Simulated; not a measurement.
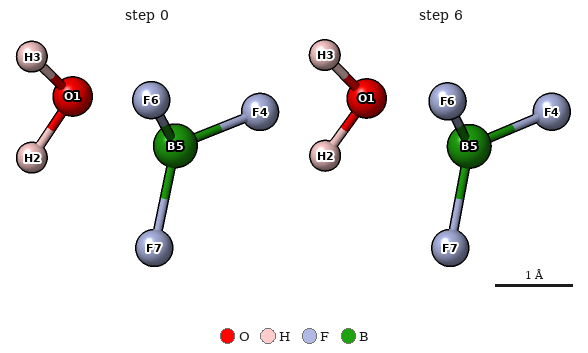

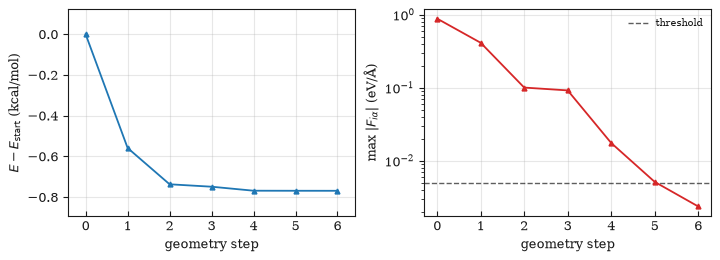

First and last geometry of a relaxation of BH2OF3, with the history of the run. Style: ball-and-stick. Shown at a tilt.

Computed with RKS PBE0-D4/def2-TZVP. Settings: force threshold 0.005 eV/Å; at most 200 steps.

Q: What do the curves and the structures tell?

A: It converged. The energy falls by 0.77 kcal/mol in 6 geometry steps. Largest force component: 0.88 eV/Å at the start, 0.0024 eV/Å at the end. The atom that moves furthest after the best rigid fit is O1 (0.050 Å). By element the largest moves are O 0.050 Å, H 0.049 Å, F 0.035 Å, B 0.014 Å. Among the contacts that change: O1–H2 0.980 → 0.965 Å, B5–F6 1.365 → 1.352 Å, B5–F7 1.365 → 1.352 Å, F4–B5 1.347 → 1.337 Å. Bond angles that change, for instance: H2–O1–H3 105.4° → 107.7°.

Cost: the PBE0-D4/def2-TZVP relaxation behind this (7 atoms in its input) needed 7 s of wall time on 4 threads of Intel Xeon 6975P-C. The host was shared, so the time is rough. The program was a development build.
